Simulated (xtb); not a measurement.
## Geometry relaxation of C3FN3Si (part 1 of 3)

System: C3FN3Si.
Method: GFN2-xTB (xtb 6.7.1).

The geometry: force field.

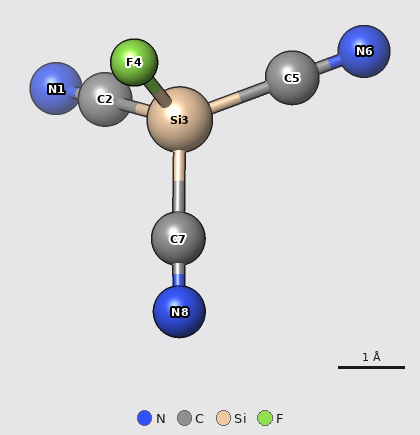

The input geometry (ball-and-stick view, seen at a tilt; atoms are numbered from 1 in the order of the input).

Input (mol.sdf)
```

     RDKit          3D

  8  7  0  0  0  0  0  0  0  0999 V2000
    2.4128   -0.0010    1.7580 N   0  0  0  0  0  0  0  0  0  0  0  0
    1.5168    0.0465    0.9456 C   0  0  0  0  0  0  0  0  0  0  0  0
    0.1168    0.0587   -0.3589 Si  0  0  0  0  0  4  0  0  0  0  0  0
    0.8893    0.3360   -1.7945 F   0  0  0  0  0  0  0  0  0  0  0  0
   -1.0803    1.4309   -0.0119 C   0  0  0  0  0  0  0  0  0  0  0  0
   -1.8436    2.3047    0.2241 N   0  0  0  0  0  0  0  0  0  0  0  0
   -0.6960   -1.6091   -0.3903 C   0  0  0  0  0  0  0  0  0  0  0  0
   -1.2238   -2.6237   -0.4279 N   0  0  0  0  0  0  0  0  0  0  0  0
  2  1  3  0
  3  2  1  0
  4  3  1  0
  5  3  1  0
  6  5  3  0
  7  3  1  0
  8  7  3  0
M  END
$$$$
```

Run on 1 thread of Arm Neoverse N1, 98 GiB of memory available, shared host.

Command:
```bash
xtb mol.sdf --json -o --gfn 2 > mol.out
```

The program's output
```
* xtb version 6.7.1
   ID    Z sym.   atoms
    1    7 N      1, 6, 8
    2    6 C      2, 5, 7
    3   14 Si     3
    4    9 F      4

           -------------------------------------------------
          |                Calculation Setup                |
           -------------------------------------------------

          program call               : xtb mol.sdf --json -o --gfn 2
          coordinate file            : mol.sdf
          omp threads                :                     1

           -------------------------------------------------
          |                 G F N 2 - x T B                 |
           -------------------------------------------------

      * Hamiltonian:
        H0-scaling (s, p, d)           1.850000    2.230000    2.230000
        zeta-weighting                 0.500000
      * Dispersion:
        s8                             2.700000
        a1                             0.520000
        a2                             5.000000
        s9                             5.000000
      * Repulsion:
        kExp                           1.500000    1.000000
        rExp                           1.000000
      * Coulomb:
        alpha                          2.000000
        third order                    shell-resolved
        anisotropic                    true
        a3                             3.000000
        a5                             4.000000
        cn-shift                       1.200000
        cn-exp                         4.000000
        max-rad                        5.000000

          ...................................................
          :                      SETUP                      :
          :.................................................:
          :  # basis functions                  38          :
          :  # atomic orbitals                  37          :
          :  # shells                           17          :
          :  # electrons                        38          :
          :  max. iterations                   250          :
          :  Hamiltonian                  GFN2-xTB          :
          :  restarted?                      false          :
          :  GBSA solvation                  false          :
          :  PC potential                    false          :
          :  electronic temp.          300.0000000     K    :
          :  accuracy                    1.0000000          :
          :  -> integral cutoff          0.2500000E+02      :
          :  -> integral neglect         0.1000000E-07      :
          :  -> SCF convergence          0.1000000E-05 Eh   :
          :  -> wf. convergence          0.1000000E-03 e    :
          :  Broyden damping             0.4000000          :
          :  net charge                          0          :
          :  unpaired electrons                  0          :
          ...................................................

 iter      E             dE          RMSdq      gap      omega  full diag
   1    -21.5923718 -0.215924E+02  0.104E+01    3.94       0.0  T
   2    -21.5099560  0.824159E-01  0.816E+00    3.96       1.0  T
   3    -21.7428856 -0.232930E+00  0.462E+00    3.44       1.0  T
   4    -21.7950592 -0.521735E-01  0.158E+00    3.56       1.0  T
   5    -21.8113267 -0.162676E-01  0.641E-01    3.41       1.0  T
   6    -21.8128106 -0.148389E-02  0.288E-01    3.40       1.0  T
   7    -21.8128153 -0.464357E-05  0.187E-01    3.43       1.0  T
   8    -21.8130132 -0.197985E-03  0.729E-02    3.43       1.0  T
   9    -21.8130315 -0.182800E-04  0.387E-02    3.42       1.0  T
  10    -21.8130354 -0.387898E-05  0.966E-03    3.42       3.7  T
  11    -21.8130357 -0.263913E-06  0.497E-03    3.42       7.1  T
  12    -21.8130357 -0.553934E-07  0.247E-03    3.42      14.3  T
  13    -21.8130358 -0.367840E-07  0.191E-04    3.42     185.1  T
  14    -21.8130358  0.425974E-09  0.305E-04    3.42     115.8  T

   *** convergence criteria satisfied after 14 iterations ***

         #    Occupation            Energy/Eh            Energy/eV
      -------------------------------------------------------------
         1        2.0000           -0.9043817             -24.6095
       ...           ...                  ...                  ...
        13        2.0000           -0.5289480             -14.3934
        14        2.0000           -0.5286458             -14.3852
        15        2.0000           -0.5156981             -14.0329
        16        2.0000           -0.5153574             -14.0236
        17        2.0000           -0.4852295             -13.2038
        18        2.0000           -0.4631914             -12.6041
        19        2.0000           -0.4594523             -12.5023 (HOMO)
        20                         -0.3338030              -9.0832 (LUMO)
        21                         -0.3272385              -8.9046
        22                         -0.3228326              -8.7847
        23                         -0.2968341              -8.0773
        24                         -0.2880479              -7.8382
       ...                                ...                  ...
        37                          1.0313092              28.0634
      -------------------------------------------------------------
                  HL-Gap            0.1256492 Eh            3.4191 eV
             Fermi-level           -0.3966277 Eh          -10.7928 eV

 SCC (total)                   0 d,  0 h,  0 min,  0.011 sec
 SCC setup                      ...        0 min,  0.000 sec (  1.027%)
 Dispersion                     ...        0 min,  0.000 sec (  0.561%)
 classical contributions        ...        0 min,  0.000 sec (  0.079%)
 integral evaluation            ...        0 min,  0.001 sec ( 12.095%)
 iterations                     ...        0 min,  0.007 sec ( 61.278%)
 molecular gradient             ...        0 min,  0.003 sec ( 23.780%)
 printout                       ...        0 min,  0.000 sec (  0.885%)

         :::::::::::::::::::::::::::::::::::::::::::::::::::::
         ::                     SUMMARY                     ::
         :::::::::::::::::::::::::::::::::::::::::::::::::::::
         :: total energy             -21.517059599505 Eh    ::
         :: gradient norm              0.222548615857 Eh/a0 ::
         :: HOMO-LUMO gap              3.419089955433 eV    ::
         ::.................................................::
         :: SCC energy               -21.813019780691 Eh    ::
         :: -> isotropic ES            0.044219903516 Eh    ::
         :: -> anisotropic ES          0.001752351309 Eh    ::
         :: -> anisotropic XC          0.053785902861 Eh    ::
         :: -> dispersion             -0.006185152720 Eh    ::
         :: repulsion energy           0.295960181186 Eh    ::
         :: add. restraining           0.000000000000 Eh    ::
         :: total charge               0.000000000000 e     ::
         :::::::::::::::::::::::::::::::::::::::::::::::::::::

      -----------------------------------------------------------
     |                   =====================                   |
     |                        A N C O P T                        |
     |                   =====================                   |
     |               Approximate Normal Coordinate               |
     |                Rational Function Optimizer                |
      -----------------------------------------------------------

          ...................................................
          :                      SETUP                      :
          :.................................................:
          :   optimization level            normal          :
          :   max. optcycles                   200          :
          :   ANC micro-cycles                  20          :
          :   degrees of freedom                18          :
          :.................................................:
          :   RF solver                   davidson          :
          :   write xtbopt.log                true          :
          :   linear?                        false          :
          :   energy convergence         0.5000000E-05 Eh   :
          :   grad. convergence          0.1000000E-02 Eh/α :
          :   maximum RF displ.          1.0000000          :
          :   Hlow (freq-cutoff)         0.1000000E-01      :
          :   Hmax (freq-cutoff)         5.0000000          :
          :   S6 in model hess.         20.0000000          :
          ...................................................

generating ANC from exact Hessian ...
Using Lindh-Hessian (1995)
 Shifting diagonal of input Hessian by    9.9638396446933789E-003
 Lowest  eigenvalues of input Hessian
    0.000000    0.000000    0.000000    0.000000    0.000000    0.000000
    0.010000    0.010150    0.010283    0.015555    0.023001    0.040760
    0.048945    0.060367    0.154391    0.177733    0.232491    0.236818
 Highest eigenvalues
    0.547955    0.635371    1.413662    2.032078    2.205402    2.389232

........................................................................
.............................. CYCLE    1 ..............................
........................................................................

 iter      E             dE          RMSdq      gap      omega  full diag
   1    -21.8130358 -0.218130E+02  0.324E-05    3.42       0.0  T
   2    -21.8130358  0.863665E-11  0.428E-05    3.42     826.8  T
   3    -21.8130358 -0.159766E-10  0.908E-06    3.42    3892.8  T
     SCC iter.                  ...        0 min,  0.002 sec
     gradient                   ...        0 min,  0.003 sec
 * total energy  :   -21.5170596 Eh     change       -0.6046399E-09 Eh
   gradient norm :     0.2225482 Eh/α   predicted     0.0000000E+00 (-100.00%)
   displ. norm   :     0.1883395 α      lambda       -0.2943947E-01
   maximum displ.:     0.1228500 α      in ANC's #10, #16, #13, ...

........................................................................
.............................. CYCLE    2 ..............................
........................................................................

 iter      E             dE          RMSdq      gap      omega  full diag
   1    -21.9047407 -0.219047E+02  0.609E-01    3.57       0.0  T
   2    -21.9047621 -0.214225E-04  0.402E-01    3.58       1.0  T
   3    -21.9044811  0.281083E-03  0.317E-01    3.62       1.0  T
   4    -21.9049071 -0.425998E-03  0.108E-01    3.60       1.0  T
   5    -21.9049190 -0.119390E-04  0.515E-02    3.60       1.0  T
   6    -21.9049346 -0.156205E-04  0.158E-02    3.60       2.2  T
   7    -21.9049345  0.870351E-07  0.994E-03    3.60       3.6  T
   8    -21.9049349 -0.398288E-06  0.234E-03    3.60      15.1  T
   9    -21.9049349 -0.411393E-08  0.747E-04    3.60      47.3  T
  10    -21.9049349 -0.295085E-09  0.406E-04    3.60      87.1  T
     SCC iter.                  ...        0 min,  0.004 sec
     gradient                   ...        0 min,  0.003 sec
 * total energy  :   -21.5318986 Eh     change       -0.1483899E-01 Eh
   gradient norm :     0.0434726 Eh/α   predicted    -0.1524186E-01 (   2.71%)
   displ. norm   :     0.0691651 α      lambda       -0.1144166E-02
   maximum displ.:     0.0375796 α      in ANC's #1, #4, #10, ...

........................................................................
.............................. CYCLE    3 ..............................
........................................................................

 iter      E             dE          RMSdq      gap      omega  full diag
   1    -21.8997388 -0.218997E+02  0.305E-01    3.61       0.0  T
   2    -21.8997545 -0.157193E-04  0.173E-01    3.61       1.0  T
   3    -21.8997417  0.128189E-04  0.789E-02    3.60       1.0  T
   4    -21.8997479 -0.616588E-05  0.469E-02    3.61       1.0  T
   5    -21.8997590 -0.111114E-04  0.123E-02    3.60       2.9  T
   6    -21.8997596 -0.637537E-06  0.771E-03    3.61       4.6  T
   7    -21.8997597 -0.815040E-07  0.391E-03    3.60       9.0  T
   8    -21.8997598 -0.850327E-07  0.814E-04    3.60      43.4  T
   9    -21.8997598 -0.401961E-09  0.192E-04    3.60     183.7  T
     SCC iter.                  ...        0 min,  0.004 sec
     gradient                   ...        0 min,  0.003 sec
 * total energy  :   -21.5326776 Eh     change       -0.7790362E-03 Eh
   gradient norm :     0.0173959 Eh/α   predicted    -0.5748189E-03 ( -26.21%)
   displ. norm   :     0.1000341 α      lambda       -0.6426059E-03
   maximum displ.:     0.0467750 α      in ANC's #1, #4, #2, ...
```

The xtb run behind this (8 atoms in its input) needed 0.12 s (wall time) on one thread of Arm Neoverse N1. The machine was shared, so the time is rough.
